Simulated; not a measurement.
# Sb monolayer: modes against uniaxial strain along a, the zigzag direction, with the width clamped, part 2 of 2

Aim: how do the optical modes of Sb monolayer shift and split under this strain?

DFT PBE, scalar-relativistic, plane waves, PAW; PAW set soft_1.

So far. Step 3 (Tight relaxation): The largest force component left is 0.70 meV/Å, within the tolerances set.

## Step 4: Zone-centre response at rest

The force constants come from the linear response of the density to a displacement.

The modes at rest are the reference of the series.

The input, input.yaml:

```yaml
crystal:
  lattice:
    - [4.1232575468, 0.0, 0.0]
    - [-2.0616287734, 3.5708457818, 0.0]
    - [0.0, 0.0, 27.08]
  atoms:
    - { symbol: Sb, position: [0.3333333333, 0.6666666667, 0.3994369938] }
    - { symbol: Sb, position: [0.6666666667, 0.3333333333, 0.3391154434] }
  periodic: [true, true, false]
kpoints:
  mp_grid: { grid: [9, 9, 1] }
hamiltonian:
  xc: pbe
  pseudopotentials: { kind: paw, paw: { folder: soft_1 } }
scf:
  occupations: { method: fixed }
output:
  eigenvalues: true
phonons:
  method: dfpt
```

On the command line:

```console
$ dft run input.yaml --threads 4 --pin off --max-ram 16384MiB --backend cpu --events-out ev --progress --plain --runs-dir out
```

Numbers of over 12 decimals in the logs are rounded to 6 here.

The log of the run:

```text
Warning: crystal.symmetry: narrowed to the stabiliser of the run's FFT grids — unitary ops 12 → 6. A phonons.method: dfpt run fills in the rows of the dynamical matrix that it does not solve by its symmetry operations, which is exact only for operations that map its FFT grids onto themselves: filled in by any other, the frequencies could depend on the order in which like atoms are typed, or, by more than the grids' own error, on where the crystal sits among the grids' points. Excluded: 6 operations. The run can therefore solve more perturbations, solve them on more k-points, or both, and cost more. [rest of the remark cut]
[...]
Crystal: 2 atoms, lattice volume = 398.713 Å³
Basis set: ecut = 420 eV, 7687 PW (Γ), exchange–correlation on 60×60×384 points (8 copies of the dense FFT grid, shifted against one another)
Bands: 19, of which v1, the nominal top of the filled ones, is band 15 counted from 1 (14 counted from 0)
Symmetry: 12 space group operations
k-points: 25 of 81 (irreducible under 2 space group operations, time reversal used)
[...]
SCF iter   9: F=-12968.992117 eV  HF=-12968.992117 eV  |F-HF|=3.27e-11  |Δ(HF+E_count)|=  2.38e-10  Δρ=4.77e-8  dr2=8.33e-12  ethr=1.00e-12  ⟨swp⟩=22.4  Hψ=4853  notcnv=0
SCF 1 converged in 9 iterations: F = -12968.992117 eV  dr2 = 8.33e-12
[...]
DFPT response loops at Γ: preconditioner auto → none (the input reference at scf.mixing.eps_inf says where Resta's filter doesn't serve); β = 0.50; Broyden in place of MSR1
SCF converged after 9 iterations
Free energy (F): -12968.992117 eV
[...]
Internal energy: -12968.992117 eV  (E = F + TS)
E sigma→0 (E₀):  -12968.992117 eV
Fermi energy:    -4.845027 eV
[...]
--- Band table (eV; the first three rows and the last of 25) ---
  k-point 0: bands = [... 11 lower, -11.1350, -5.4167, -4.8450, -4.8450, -3.2585, -2.0516, -2.0516, -0.5312]
  k-point 1: bands = [... 11 lower, -11.1355, -5.9174, -5.3662, -5.1250, -2.7625, -1.9995, -1.7858, -0.3598]
  k-point 2: bands = [... 11 lower, -11.2460, -7.1994, -5.6554, -5.3336, -3.3564, -1.4013 (-1.4013°), -1.3448, -0.0376]
  k-point 24: bands = [... 11 lower, -12.0011, -7.5002, -7.4741, -5.6646, -2.5210, -2.3295, -0.9939, 0.9650]
  ° read free of the cell's end (the report's vacuum.weakly_bound_levels)
--- Phonons (Γ-DFPT): 4 representative perturbations + reference, on 25 of 81 k-points (Σ response iterations 16) ---
  ASR residual: 1.364e-4 → 0.000e0 eV/Å²; symmetrization residual: 9.139e-6 eV/Å²
  The last average, over the group as it would stand without the narrowing to the FFT grids, took up to 1.776e-15 eV/Å² of the zone centre's force constants
  ASR residual per site (eV/Å²): 1.31e-4 1.36e-4
  Γ frequencies (cm⁻¹): 0.00 0.00 0.00 158.94 158.94 198.35
  non-analytic LO–TO correction: not included (Born effective charges unavailable; polar crystals: no LO–TO splitting at Γ)
```

Run time: 27 s. Hardware: 4 threads of Arm Neoverse V1, shared host; peak memory 1.1 GiB; 1.7 min of CPU time.

Numbers from this step:

```yaml
sum_rule_residual_before_enforcement: 1.36e-4 eV/Å²
point_group: -3m
highest_optical_mode_at_the_zone_centre_no_lo_to_term: 198.3 cm⁻¹
lowest_optical_zone_centre_mode: 158.9 cm⁻¹
```

Patterns of degenerate modes are one choice out of their space. Modes at Γ:

```
mode  frequency (cm⁻¹)  symmetry
   1               0.0  acoustic
   2               0.0  acoustic
   3               0.0  acoustic
   4             158.9        Eg
   5             158.9        Eg
   6             198.3       A1g
```

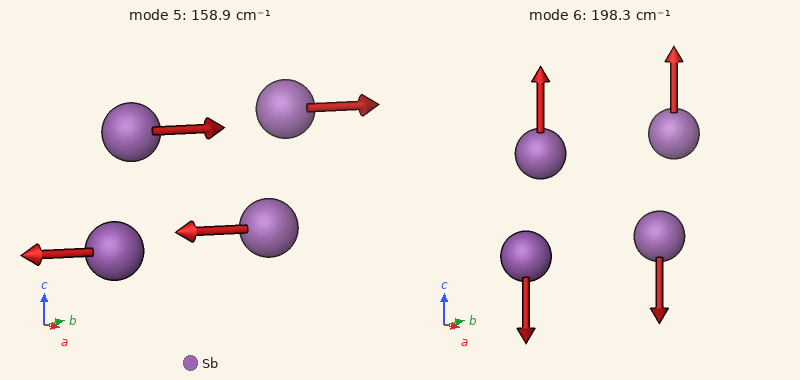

Displacement patterns of modes 5 and 6 at Γ; arrows are exaggerated. 1×2×1 cells are drawn.

Before it was imposed, the acoustic sum rule was missed by 1.4e-4 eV/Å². Small misses are needed for a sound result but don't prove that mesh and cutoff are converged. The lowest optical mode is real, 159 cm⁻¹.

## Step 5: Relaxation of a member: uniaxial strain of +5 % along a, the zigzag direction, with the width clamped

The cell takes a uniaxial strain of +5 % along a, the zigzag direction, with the width clamped. The cell is held, and the atoms relax in it.

input.yaml, the sections that differ from step 4:

```yaml
crystal:
  lattice:
    - [4.3294204242, 0.0, 0.0]
    - [-2.1647102121, 3.5708457818, 0.0]
    - [0.0, 0.0, 27.08]
  atoms:
    - { symbol: Sb, position: [0.3315610165, 0.663122033, 0.3988888362] }
    - { symbol: Sb, position: [0.6684389835, 0.336877967, 0.339663601] }
  periodic: [true, true, false]
scf:
  occupations: { method: gaussian, width: 0.02 }
output:
  forces: true
  stress: true
  eigenvalues: true
relax:
  adjacent_minimum: "off"
  f_tol: 0.001
  max_steps: 60
# kpoints, hamiltonian: as in step 4
# phonons: removed
```

The log of the run:

```text
[...]
--- Relaxed structure (4 steps of the walk, 3 accepted, 0 SCFs on fresh bases) ---
  F+E_penalty+E_count = -12968.95897897 eV   max|allowed force component| = 8.598e-4 eV/Å
  cell:  # Å, volume = 418.6485 Å³
    - [4.3294204242, 0.0, 0.0]
    - [-2.1647102121, 3.5708457818, 0.0]
    - [0.0, 0.0, 27.08]
  atoms:
    - { symbol: Sb, position: [0.331142, 0.662284, 0.398753] }
    - { symbol: Sb, position: [0.668858, 0.337716, 0.339800] }
[key lines of the parts left out:]
SCF converged after 4 iterations
Free energy (F): -12968.958979 eV
Fermi energy:    -4.353942 eV
P = ½ c Tr σ = -0.8435 N/m
```

The job ended after 13 s (4 threads; peak memory 0.71 GiB).

No atom moved by 0.005 Å in the relaxation.

Numbers from this step:

```
gap on the k-mesh : 1.168 eV
area per atom     : 7.73 Å²
```

The largest force component left is 0.86 meV/Å.

## Step 6: Zone-centre modes of the member: uniaxial strain of +5 % along a, the zigzag direction, with the width clamped

The zone-centre modes follow for uniaxial strain of +5 % along a, the zigzag direction, with the width clamped.

input.yaml, the sections that differ from step 5:

```yaml
crystal:
  lattice:
    - [4.3294204242, 0.0, 0.0]
    - [-2.1647102121, 3.5708457818, 0.0]
    - [0.0, 0.0, 27.08]
  atoms:
    - { symbol: Sb, position: [0.3311417794, 0.6622835588, 0.3987528652] }
    - { symbol: Sb, position: [0.6688582206, 0.3377164412, 0.339799572] }
  periodic: [true, true, false]
scf:
  occupations: { method: fixed }
output:
  eigenvalues: true
phonons:
  method: dfpt
# kpoints, hamiltonian: as in step 5
# relax: removed
```

The log of the run:

```text
[...]
Crystal: 2 atoms, lattice volume = 418.648 Å³
Basis set: ecut = 420 eV, 8123 PW (Γ), exchange–correlation on 60×60×384 points (8 copies of the dense FFT grid, shifted against one another)
Bands: 19, of which v1, the nominal top of the filled ones, is band 15 counted from 1 (14 counted from 0)
Symmetry: 4 space group operations
k-points: 25 of 81 (irreducible under 2 space group operations, time reversal used)
[...]
SCF iter   9: F=-12968.958979 eV  HF=-12968.958979 eV  |F-HF|=3.27e-11  |Δ(HF+E_count)|=  4.00e-10  Δρ=6.19e-8  dr2=2.92e-11  ethr=1.00e-12  ⟨swp⟩=22.4  Hψ=4860  notcnv=0
SCF 1 converged in 9 iterations: F = -12968.958979 eV  dr2 = 2.92e-11
[...]
SCF converged after 9 iterations
Free energy (F): -12968.958979 eV
[...]
Internal energy: -12968.958979 eV  (E = F + TS)
E sigma→0 (E₀):  -12968.958979 eV
Fermi energy:    -4.937874 eV
[...]
--- Band table (eV; the first three rows and the last of 25) ---
  k-point 0: bands = [... 11 lower, -11.0703, -5.2690, -5.2563, -4.9379, -3.7086, -2.3752, -2.1345, -0.5074]
  k-point 1: bands = [... 11 lower, -11.0874, -5.9501, -5.5324, -5.2105, -3.2279, -2.1085, -2.1063, -0.3508]
  k-point 2: bands = [... 11 lower, -11.2401, -7.1013, -6.0580, -5.2213, -3.6551, -1.7176, -1.4951, -0.0048]
  k-point 24: bands = [... 11 lower, -12.0809, -7.4514, -7.3540, -5.6761, -2.5153, -2.2566, -1.0353, 0.9584]
[...]
ASR residual: 2.092e-4 → 0.000e0 eV/Å²; symmetrization residual: 1.023e-6 eV/Å²
[...]
ASR residual per site (eV/Å²): 2.09e-4 1.48e-4
  Γ frequencies (cm⁻¹): 0.00 0.00 0.00 151.46 156.20 192.02
[...]
```

Wall time 33 s (4 threads); peak memory 1.2 GiB; 2 min of CPU time.

This step gave:

```
sum-rule residual before enforcement                    : 2.09e-4 eV/Å²
point group                                             : 2/m
highest optical mode at the zone centre (no LO-TO term) : 192.0 cm⁻¹
lowest optical zone-centre mode                         : 151.5 cm⁻¹
```

Patterns of degenerate modes are one choice out of their space. Modes at Γ:

```
mode  frequency (cm⁻¹)  symmetry
   1               0.0  acoustic
   2               0.0  acoustic
   3               0.0  acoustic
   4             151.5        Bg
   5             156.2        Ag
   6             192.0        Ag
```

The lowest optical mode is real, 151 cm⁻¹, and the highest lies at 192.0 cm⁻¹.

Between step 4 and this run (strain 5 %) the value for the highest optical mode at the zone centre (no LO-TO term) moves from 198 cm⁻¹ to 192 cm⁻¹ (-3 %).

## Step 7: A member of the series: uniaxial strain of -3 % along a, the zigzag direction, with the width clamped

The cell takes a uniaxial strain of -3 % along a, the zigzag direction, with the width clamped. The cell is held, and the atoms relax in it.

The input, input.yaml:

```yaml
crystal:
  lattice:
    - [3.9995598203, 0.0, 0.0]
    - [-1.9997799102, 3.5708457818, 0.0]
    - [0.0, 0.0, 27.08]
  atoms:
    - { symbol: Sb, position: [0.3342752196, 0.6685504393, 0.3997102927] }
    - { symbol: Sb, position: [0.6657247804, 0.3314495607, 0.3388421445] }
  periodic: [true, true, false]
kpoints:
  mp_grid: { grid: [9, 9, 1] }
hamiltonian:
  xc: pbe
  pseudopotentials: { kind: paw, paw: { folder: soft_1 } }
scf:
  occupations: { method: gaussian, width: 0.02 }
output:
  forces: true
  stress: true
  eigenvalues: true
relax:
  adjacent_minimum: "off"
  f_tol: 0.001
  max_steps: 60
```

The log of the run:

```text
[...]
Crystal: 2 atoms, lattice volume = 386.751 Å³
Basis set: ecut = 420 eV, 7539 PW (Γ), exchange–correlation on 54×60×384 points (8 copies of the dense FFT grid, shifted against one another)
Bands: 19, of which v1, the nominal top of the filled ones, is band 15 counted from 1 (14 counted from 0)
Symmetry: 4 space group operations
[...]
--- Relaxed structure (4 steps of the walk, 3 accepted, 0 SCFs on fresh bases) ---
  F+E_penalty+E_count = -12968.97788961 eV   max|allowed force component| = 4.875e-4 eV/Å
  cell:  # Å, volume = 386.7515 Å³
    - [3.9995598203, 2.800146300168365e-11, 0.0]
    - [-1.999779910175, 3.570846, 0.0]
    - [0.0, 0.0, 27.08]
  atoms:
    - { symbol: Sb, position: [0.334768, 0.669536, 0.399847] }
    - { symbol: Sb, position: [0.665232, 0.330464, 0.338705] }
[key lines of the parts left out:]
SCF converged after 4 iterations
Free energy (F): -12968.977890 eV
Fermi energy:    -4.051195 eV
P = ½ c Tr σ = 0.6316 N/m
```

Run time: 11 s. Hardware: 4 threads; peak memory 0.67 GiB.

Relaxation path:

```
step  energy less that of the first step (eV)  largest force component (eV/Å)
   1                                   0.0000                          0.0701
   2                                   0.0009                          0.1458
   3                                  -0.0004                          0.0028
   4                                  -0.0004                          0.0005
```

Relaxation step 2 was tried and not accepted.

Forces are held to the 4 operations that the run works with; a distortion that breaks them can't arise in this run.

Final coordinates:

```
Sb
1.0
     3.99956    0.00000    0.00000
    -1.99978    3.57085    0.00000
     0.00000    0.00000   27.08000
Sb
2
Direct
  0.33477 0.66954 0.39985
  0.66523 0.33046 0.33870
```

This step gave:

* gap on the k-mesh: 0.9563 eV
* area per atom: 7.141 Å²

The largest force component left is 0.49 meV/Å.

## Step 8: Modes of this member: uniaxial strain of -3 % along a, the zigzag direction, with the width clamped

The zone-centre modes follow for uniaxial strain of -3 % along a, the zigzag direction, with the width clamped.

input.yaml, the sections that differ from step 7:

```yaml
crystal:
  lattice:
    - [3.9995598203, 0.0, 0.0]
    - [-1.9997799102, 3.5708457818, 0.0]
    - [0.0, 0.0, 27.08]
  atoms:
    - { symbol: Sb, position: [0.3347678701, 0.6695357403, 0.3998474944] }
    - { symbol: Sb, position: [0.6652321299, 0.3304642597, 0.3387049428] }
  periodic: [true, true, false]
scf:
  occupations: { method: fixed }
output:
  eigenvalues: true
phonons:
  method: dfpt
# kpoints, hamiltonian: as in step 7
# relax: removed
```

The log of the run:

```text
[...]
Crystal: 2 atoms, lattice volume = 386.751 Å³
Basis set: ecut = 420 eV, 7539 PW (Γ), exchange–correlation on 60×60×384 points (8 copies of the dense FFT grid, shifted against one another)
Bands: 19, of which v1, the nominal top of the filled ones, is band 15 counted from 1 (14 counted from 0)
Symmetry: 4 space group operations
[...]
k-point 24: bands = [... 11 lower, -11.9291, -7.5432, -7.5261, -5.6403, -2.5195, -2.3800, -0.9739, 0.9588]
  ° read free of the cell's end (the report's vacuum.weakly_bound_levels)
[...]
ASR residual: 8.865e-5 → 0.000e0 eV/Å²; symmetrization residual: 1.593e-5 eV/Å²
[...]
ASR residual per site (eV/Å²): 8.85e-5 8.87e-5
  Γ frequencies (cm⁻¹): 0.00 0.00 0.00 160.13 162.11 202.31
[...]
[key lines of the parts left out:]
SCF converged after 9 iterations
Free energy (F): -12968.977890 eV
Fermi energy:    -4.529056 eV
```

It took 35 s on 4 threads; peak memory 1.1 GiB.

This step gave:

```yaml
sum_rule_residual_before_enforcement: 8.87e-5 eV/Å²
highest_optical_mode_at_the_zone_centre_no_lo_to_term: 202.3 cm⁻¹
lowest_optical_zone_centre_mode: 160.1 cm⁻¹
```

Patterns of degenerate modes are one choice out of their space. Modes at Γ:

```
mode  frequency (cm⁻¹)  symmetry
   1               0.0  acoustic
   2               0.0  acoustic
   3               0.0  acoustic
   4             160.1        Ag
   5             162.1        Bg
   6             202.3        Ag
```

The lowest optical mode is real, 160 cm⁻¹, and the highest lies at 202.3 cm⁻¹.

## Step 9: All members side by side

The members are set side by side, also those not shown above.

Energies are extrapolated to zero smearing, and E0 is that at rest; the cell is clamped and the atoms are relaxed. State of the crystal along the series:

```
strain (%)  E - E0 (meV/atom)  gap on mesh (eV)
        -3              7.114            0.9563
        -2              3.085             1.082
        -1              0.751               1.2
         0                  0             1.313
         1             0.7248             1.284
         2              2.832             1.254
         3              6.229             1.226
         4              10.84             1.197
         5              16.57             1.168
```

Optical modes are counted from below at rest and tracked from member to member by their patterns, and modes that stay within 0.3 cm⁻¹ of each other stand once; labels, where given, are those at rest, then, where named, those of the strained cell; the cell is clamped and the atoms are relaxed. Optical modes along the series:

```
strain (%)  optical mode 1 Eg to Bg single part (cm⁻¹)  optical mode 2 Eg to Ag single part (cm⁻¹)  optical mode 3 A1g to Ag (cm⁻¹)
        -3                                       162.1                                       160.1                            202.3
        -2                                       161.2                                       159.8                              201
        -1                                       160.1                                       159.4                            199.7
         0                                       158.9                                       158.9                            198.3
         1                                       157.7                                       158.5                            197.1
         2                                       156.3                                         158                            195.8
         3                                       154.8                                       157.4                            194.5
         4                                       153.2                                       156.8                            193.2
         5                                       151.5                                       156.2                              192
```

Value and slope at zero strain of a cubic (a lower polynomial where under five rows exist) through the rows within 2 % of rest. Slopes at rest:

```
                               mode  frequency (cm⁻¹)  shift per percent of strain (cm⁻¹)
optical mode 1 Eg to Bg single part             158.9                               -1.23
optical mode 2 Eg to Ag single part             158.9                               -0.43
           optical mode 3 A1g to Ag             198.4                                -1.3
```

## Step 10: Summary of results

| Item | Value |
| --- | --- |
| members | 9 |
| highest optical mode at the zone centre (no LO-TO term), at rest | 198.3 cm⁻¹ |
| optical mode 1 Eg to Bg single part, shift per percent | -1.23 cm⁻¹ |
| optical mode 2 Eg to Ag single part, shift per percent | -0.43 cm⁻¹ |
| optical mode 3 A1g to Ag, shift per percent | -1.30 cm⁻¹ |

**Reading.** The strain lowers the symmetry: the level at 158.9 cm⁻¹ splits, into 151.5 and 156.2 cm⁻¹ at +5 %. The fastest shift in the table of slopes is -1.3 cm⁻¹ for each percent (optical mode 3 A1g to Ag). The width is clamped, so the contraction across the strain that a free sheet shows is left out. These are harmonic frequencies at zero temperature: anharmonic shifts, linewidths and thermal expansion are left out. Spin-orbit coupling is left out, which can matter for the heavy elements here. The starting cell was built on a prototype and not taken from a measurement. Only the zone centre was solved, so an instability at another wavevector cannot show here. In a sheet the LO-TO splitting vanishes at the zone centre, so no such term is missing here.

[Logs are printed without paths, hosts, clocks, repeated set-up lines and the standing remarks that a program may print on its own settings, such as how far it seeks lower states.]

[Hosts, paths, dates, database ids (printed as entryN), source tags and the programs' standing remarks are cut or masked in the printed files.]
